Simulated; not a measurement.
## SiH2O (charge −1): geometry relaxation

The run: geometry relaxation of SiH2O, charge −1, multiplicity 2. Method and program: wB97X-V/def2-SVP, UKS.

The geometry comes from this level: PBE0-D4/def2-TZVP. Figures and captions count atoms from 1; the log counts them from 0 in places.

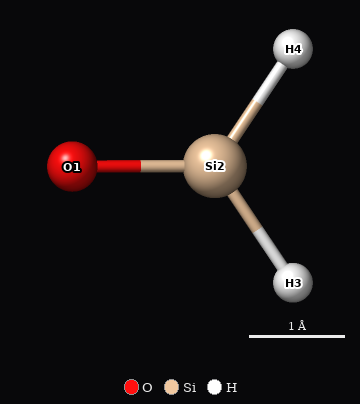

**Figure 1.** The input geometry (ball-and-stick view, seen at a tilt; atoms are numbered from 1 in the order of the input).

**Input file**
```yaml
crystal:
  periodic: [false, false, false]
  atoms:
    - {symbol: O, position_ang: [-0.283200, 0.413500, 1.469500]}
    - {symbol: Si, position_ang: [-0.006700, 0.009800, 0.034900]}
    - {symbol: H, position_ang: [0.439900, -1.346000, -0.376200]}
    - {symbol: H, position_ang: [-0.150000, 0.922700, -1.128300]}
basis:
  gaussian:
    orbitals: def2-SVP
total_charge: -1
magnetization:
  spin_polarized: true
  initial_magnetization: 1
hamiltonian:
  xc: {name: wB97X-V}
relax: {}
```

Machine: 1 thread of Arm Neoverse V2, 24 GiB of memory available, shared host.

Launched with:
```bash
dft run in.yaml --threads 1 --pin off --max-ram 3480MiB --events-out events.jsonl --progress --plain --runs-dir runs
```

**Log**
```
The last accepted step is kept in runs//last_step.txt (removed where the run ends without a failure and the disk answers)
Functional definition: wB97X-V
  name "wB97X-V"
  parameter omega = 0.3/bohr
  parameter cx = 0.167
  parameter cx1 = 0.603
  parameter cx2 = 1.194
  parameter css0 = 0.556
  parameter css1 = -0.257
  parameter cos0 = 1.219
  parameter cos1 = -1.850
  parameter b = 6.0
  parameter c = 0.01
  exchange = spin_sum(e_x_unif_sr(omega)*poly(b97_u_x, 1 - cx, cx1, cx2)) + cx*exact_x_sr(omega) + exact_x_lr(omega)
  correlation = spin_sum(e_c_pw_same_spin*poly(b97_u_same, css0, css1))
      + integral(e_c_pw_opposite_spin*poly(b97_u_opposite, cos0, cos1)) + vv10(b, c)
420 factors; integrals over basis functions are off by at most 3.8e-4 eV
159 factors; integrals over basis functions are off by at most 7.7e-7 eV
mean field evaluation 1: about -9949.1621 eV, gradient 8.8e0 eV
mean field evaluation 2: about -9949.4681 eV, gradient 6.8e0 eV
mean field evaluation 4: about -9949.6438 eV, gradient 3.9e-1 eV
mean field evaluation 8: about -9949.6475 eV, gradient 8.9e-3 eV
mean field -9949.64746494 eV, -365.6428002234 hartree, gradient 3.0e-5 eV, S^2 0.754719; 0 other end points of the search recorded, 0 dependent functions left out
the calculation of the forces begins
reference -9949.64746420 eV, -365.6428001960 hartree; 13, 12 occupied and 29, 30 virtual orbitals, 420 factors
relax step   1: F+E_penalty+E_count = -9949.64746494 eV  Δ(F+E_penalty+E_count) = +0.000e0 eV  max|allowed force component| = 3.802e0 eV/Å  Δτ_max = 0.0000 Å  (26 SCF iters, accepted)
these checks for a lower state are left out or cut short: starts, cluster_reference, orbital_swaps, neighbouring_geometries, increment
420 factors; integrals over basis functions are off by at most 4.1e-4 eV
159 factors; integrals over basis functions are off by at most 7.9e-7 eV
mean field evaluation 16: about -9949.7481 eV, gradient 1.8e0 eV
mean field -9949.76272273 eV, -365.6470358690 hartree, gradient 1.9e-5 eV, S^2 0.754900; 0 other end points of the search recorded, 0 dependent functions left out
the calculation of the forces begins
reference -9949.76272196 eV, -365.6470358407 hartree; 13, 12 occupied and 29, 30 virtual orbitals, 420 factors
relax step   2: F+E_penalty+E_count = -9949.76272273 eV  Δ(F+E_penalty+E_count) = -1.153e-1 eV  max|allowed force component| = 1.794e0 eV/Å  Δτ_max = 0.0392 Å  (28 SCF iters, accepted)
these checks for a lower state are left out or cut short: starts, cluster_reference, orbital_swaps, neighbouring_geometries, increment
420 factors; integrals over basis functions are off by at most 4.4e-4 eV
159 factors; integrals over basis functions are off by at most 8.0e-7 eV
mean field -9949.83613052 eV, -365.6497335553 hartree, gradient 2.4e-5 eV, S^2 0.754981; 0 other end points of the search recorded, 0 dependent functions left out
the calculation of the forces begins
reference -9949.83612974 eV, -365.6497335267 hartree; 13, 12 occupied and 29, 30 virtual orbitals, 420 factors
relax step   3: F+E_penalty+E_count = -9949.83613052 eV  Δ(F+E_penalty+E_count) = -7.341e-2 eV  max|allowed force component| = 1.353e0 eV/Å  Δτ_max = 0.0480 Å  (33 SCF iters, accepted)
these checks for a lower state are left out or cut short: starts, cluster_reference, orbital_swaps, neighbouring_geometries, increment
420 factors; integrals over basis functions are off by at most 5.6e-4 eV
159 factors; integrals over basis functions are off by at most 8.1e-7 eV
mean field evaluation 32: about -9950.3577 eV, gradient 5.6e-5 eV
mean field -9950.35771899 eV, -365.6689015783 hartree, gradient 5.4e-5 eV, S^2 0.754526; 0 other end points of the search recorded, 0 dependent functions left out
the calculation of the forces begins
reference -9950.35771830 eV, -365.6689015530 hartree; 13, 12 occupied and 29, 30 virtual orbitals, 420 factors
relax step   4: F+E_penalty+E_count = -9950.35771899 eV  Δ(F+E_penalty+E_count) = -5.216e-1 eV  max|allowed force component| = 1.158e0 eV/Å  Δτ_max = 0.2000 Å  (32 SCF iters, accepted)
these checks for a lower state are left out or cut short: starts, cluster_reference, orbital_swaps, neighbouring_geometries, increment
420 factors; integrals over basis functions are off by at most 6.6e-4 eV
159 factors; integrals over basis functions are off by at most 9.8e-7 eV
mean field -9950.43455697 eV, -365.6717253218 hartree, gradient 3.1e-5 eV, S^2 0.756738; 0 other end points of the search recorded, 0 dependent functions left out
the calculation of the forces begins
reference -9950.43455616 eV, -365.6717252921 hartree; 13, 12 occupied and 29, 30 virtual orbitals, 420 factors
relax step   5: F+E_penalty+E_count = -9950.43455697 eV  Δ(F+E_penalty+E_count) = -7.684e-2 eV  max|allowed force component| = 1.322e0 eV/Å  Δτ_max = 0.1981 Å  (34 SCF iters, accepted)
these checks for a lower state are left out or cut short: starts, cluster_reference, orbital_swaps, neighbouring_geometries, increment
420 factors; integrals over basis functions are off by at most 6.3e-4 eV
159 factors; integrals over basis functions are off by at most 9.2e-7 eV
mean field -9950.49593550 eV, -365.6739809412 hartree, gradient 1.9e-5 eV, S^2 0.755349; 0 other end points of the search recorded, 0 dependent functions left out
the calculation of the forces begins
reference -9950.49593476 eV, -365.6739809141 hartree; 13, 12 occupied and 29, 30 virtual orbitals, 420 factors
relax step   6: F+E_penalty+E_count = -9950.49593550 eV  Δ(F+E_penalty+E_count) = -6.138e-2 eV  max|allowed force component| = 3.229e-1 eV/Å  Δτ_max = 0.0707 Å  (33 SCF iters, accepted)
these checks for a lower state are left out or cut short: starts, cluster_reference, orbital_swaps, neighbouring_geometries, increment
420 factors; integrals over basis functions are off by at most 6.2e-4 eV
159 factors; integrals over basis functions are off by at most 9.1e-7 eV
mean field -9950.49787426 eV, -365.6740521892 hartree, gradient 1.6e-5 eV, S^2 0.755032; 0 other end points of the search recorded, 0 dependent functions left out
the calculation of the forces begins
reference -9950.49787354 eV, -365.6740521628 hartree; 13, 12 occupied and 29, 30 virtual orbitals, 420 factors
relax step   7: F+E_penalty+E_count = -9950.49787426 eV  Δ(F+E_penalty+E_count) = -1.939e-3 eV  max|allowed force component| = 5.678e-2 eV/Å  Δτ_max = 0.0118 Å  (29 SCF iters, accepted)
these checks for a lower state are left out or cut short: starts, cluster_reference, orbital_swaps, neighbouring_geometries, increment
420 factors; integrals over basis functions are off by at most 6.3e-4 eV
159 factors; integrals over basis functions are off by at most 9.3e-7 eV
mean field -9950.49671462 eV, -365.6740095735 hartree, gradient 1.6e-5 eV, S^2 0.755237; 0 other end points of the search recorded, 0 dependent functions left out
the calculation of the forces begins
reference -9950.49671389 eV, -365.6740095466 hartree; 13, 12 occupied and 29, 30 virtual orbitals, 420 factors
relax step   8: F+E_penalty+E_count = -9950.49671462 eV  Δ(F+E_penalty+E_count) = +1.160e-3 eV  max|allowed force component| = 1.600e-1 eV/Å  Δτ_max = 0.0164 Å  (28 SCF iters, rejected (line search))
these checks for a lower state are left out or cut short: starts, cluster_reference, orbital_swaps, neighbouring_geometries, increment
420 factors; integrals over basis functions are off by at most 6.2e-4 eV
159 factors; integrals over basis functions are off by at most 9.2e-7 eV
mean field -9950.49812748 eV, -365.6740614950 hartree, gradient 1.4e-5 eV, S^2 0.755073; 0 other end points of the search recorded, 0 dependent functions left out
the calculation of the forces begins
reference -9950.49812676 eV, -365.6740614685 hartree; 13, 12 occupied and 29, 30 virtual orbitals, 420 factors
relax step   9: F+E_penalty+E_count = -9950.49812748 eV  Δ(F+E_penalty+E_count) = -2.532e-4 eV  max|allowed force component| = 8.465e-3 eV/Å  Δτ_max = 0.0049 Å  (28 SCF iters, accepted)
420 factors; integrals over basis functions are off by at most 6.2e-4 eV
159 factors; integrals over basis functions are off by at most 9.2e-7 eV
mean field evaluation 64: about -9950.4981 eV, gradient 1.4e-5 eV
```

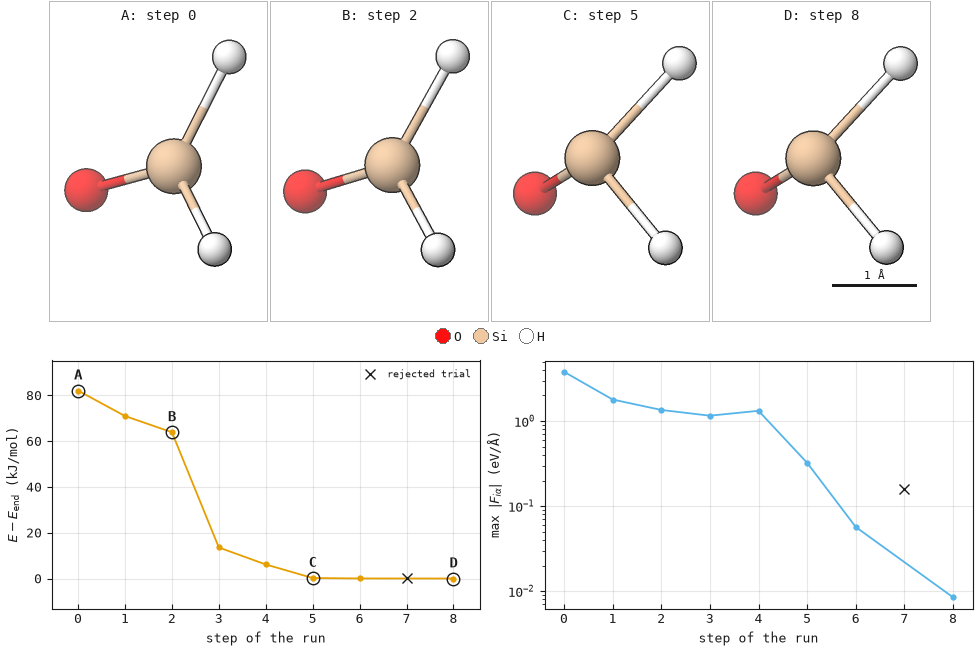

**Figure 2.** Frames of the relaxation (ball-and-stick view, seen at a tilt) above the curves, on which the letters mark them (the first geometry is step 0 here and step 1 in the log).

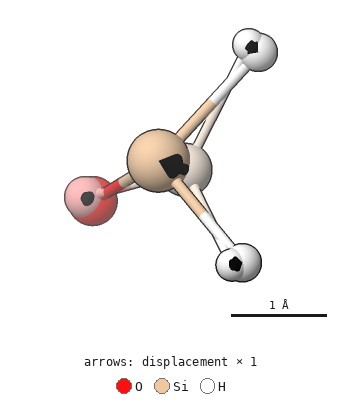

**Figure 3.** Start (faint) and end (solid) with the displacements as black arrows, at true length (ball-and-stick view, seen at a tilt). The two geometries are laid on each other by the best rigid fit. Over 8 geometry steps the energy falls by 82.1 kJ/mol. The largest force component goes from 3.8 to 0.0085 eV/Å. The line search rejected the trial step at point 7 (counted from 0) and went back. The largest move after the best rigid fit is that of Si2, 0.37 Å. By element the largest moves are Si 0.37 Å, H 0.13 Å, O 0.13 Å. Among the contacts that change: O1–Si2 1.516 → 1.584 Å, Si2–H3 1.485 → 1.554 Å. Among the angles that change: H3–Si2–H4 111.9° → 98.5°, O1–Si2–H3 124.0° → 116.6°. (Atoms are counted from 1 in the order of the input.)

```
mean field -9950.49812748 eV, -365.6740614950 hartree, gradient 1.4e-5 eV, S^2 0.755073; 1 other end points of the search recorded, 0 dependent functions left out
the calculation of the forces begins
reference -9950.49812676 eV, -365.6740614685 hartree; 13, 12 occupied and 29, 30 virtual orbitals, 420 factors
Total energy: -9950.49812676 eV, -365.6740614685 hartree
Atom 0 at    -0.409708     0.382825     1.476179 Å, force     0.001491     0.003196     0.008465 eV/Å
Atom 1 at     0.336695     0.121956     0.103775 Å, force    -0.006137     0.000237     0.005561 eV/Å
Atom 2 at     0.318439    -1.336674    -0.430592 Å, force     0.002045    -0.000641    -0.007368 eV/Å
Atom 3 at    -0.245426     0.831893    -1.149463 Å, force     0.002601    -0.002792    -0.006659 eV/Å
Dipole moment:     0.097523    -0.021144    -0.140280 e Å
```

**Trajectory as extended XYZ (Å, eV, eV/Å), 9 frames, from step=1 to step=9**
```
4
Properties=species:S:1:pos:R:3:forces:R:3 step=1 energy=-9949.64747
O    -0.2832    0.4135    1.4695   -0.7330   1.0698   3.8021
Si   -0.0067    0.0098    0.0349    0.6214  -0.9053  -3.2232
H     0.4399   -1.3460   -0.3762    0.1258  -0.3512  -0.2008
H    -0.1500    0.9227   -1.1283   -0.0142   0.1867  -0.3781
4
Properties=species:S:1:pos:R:3:forces:R:3 step=2 energy=-9949.76272
O    -0.2904    0.4239    1.5066   -0.3487   0.5040   1.7939
Si   -0.0071    0.0108    0.0380    0.3295  -0.4675  -1.6707
H     0.4446   -1.3552   -0.3952    0.0260  -0.0812  -0.0409
H    -0.1471    0.9205   -1.1496   -0.0068   0.0448  -0.0823
4
Properties=species:S:1:pos:R:3:forces:R:3 step=3 energy=-9949.83613
O    -0.3094    0.4232    1.5192   -0.5776   0.0441   0.5860
Si    0.0395    0.0224    0.0365    1.3526   0.2302  -0.3665
H     0.4316   -1.3638   -0.3996   -0.3784  -0.1719  -0.0983
H    -0.1617    0.9183   -1.1561   -0.3965  -0.1024  -0.1212
4
Properties=species:S:1:pos:R:3:forces:R:3 step=4 energy=-9950.35772
O    -0.3779    0.4015    1.5076   -0.1800  -0.3051  -0.7792
Si    0.2291    0.0803    0.0625    1.1138   0.6733   1.1575
H     0.3666   -1.3647   -0.4126   -0.4669  -0.1841  -0.1892
H    -0.2178    0.8829   -1.1576   -0.4669  -0.1842  -0.1891
4
Properties=species:S:1:pos:R:3:forces:R:3 step=5 energy=-9950.43456
O    -0.4349    0.3738    1.4687    0.7006  -0.0019  -0.5552
Si    0.4079    0.1451    0.1178   -1.3218  -0.2331   0.3336
H     0.2882   -1.3158   -0.4431    0.3202   0.0805   0.1230
H    -0.2612    0.7969   -1.1435    0.3010   0.1544   0.0986
4
Properties=species:S:1:pos:R:3:forces:R:3 step=6 energy=-9950.49594
O    -0.4133    0.3814    1.4747    0.1887  -0.0381  -0.2629
Si    0.3440    0.1220    0.0983   -0.2362   0.0457   0.3229
H     0.3176   -1.3401   -0.4258    0.0191   0.0141  -0.0360
H    -0.2484    0.8367   -1.1473    0.0284  -0.0217  -0.0241
4
Properties=species:S:1:pos:R:3:forces:R:3 step=7 energy=-9950.49787
O    -0.4086    0.3832    1.4763   -0.0122  -0.0033  -0.0004
Si    0.3328    0.1202    0.1015    0.0501   0.0318   0.0568
H     0.3202   -1.3373   -0.4291   -0.0167  -0.0229  -0.0253
H    -0.2444    0.8339   -1.1488   -0.0212  -0.0057  -0.0310
4
Properties=species:S:1:pos:R:3:forces:R:3 step=8 energy=-9950.49671 accepted=F
O    -0.4130    0.3807    1.4725    0.0529   0.0217   0.0240
Si    0.3476    0.1255    0.1061   -0.1600  -0.0551  -0.0408
H     0.3141   -1.3355   -0.4305    0.0510   0.0264   0.0052
H    -0.2487    0.8292   -1.1481    0.0561   0.0070   0.0116
4
Properties=species:S:1:pos:R:3:forces:R:3 step=9 energy=-9950.49813
O    -0.4097    0.3828    1.4762    0.0015   0.0032   0.0085
Si    0.3367    0.1220    0.1038   -0.0061   0.0002   0.0056
H     0.3184   -1.3367   -0.4306    0.0020  -0.0006  -0.0074
H    -0.2454    0.8319   -1.1495    0.0026  -0.0028  -0.0067
```

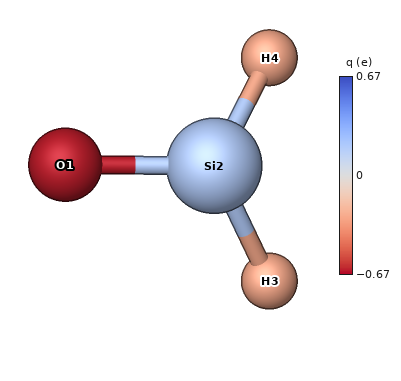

**Figure 4.** Mulliken charges, as the colour of each atom (ball-and-stick view, seen at a tilt; atoms are numbered from 1 in the order of the input). By element: O −0.63, Si +0.19 and H −0.28 e.

**Results in brief**

| quantity | value |
| --- | --- |
| outcome | converged |
| total energy | −365.674061 hartree |
| basis functions | 42 |
| largest force | 0.009 eV/Å |
| ⟨S²⟩ | 0.755 |
| SCF solution under orbital rotations | stable |
| wall time | 30 s |
| peak memory | 0.15 GiB |
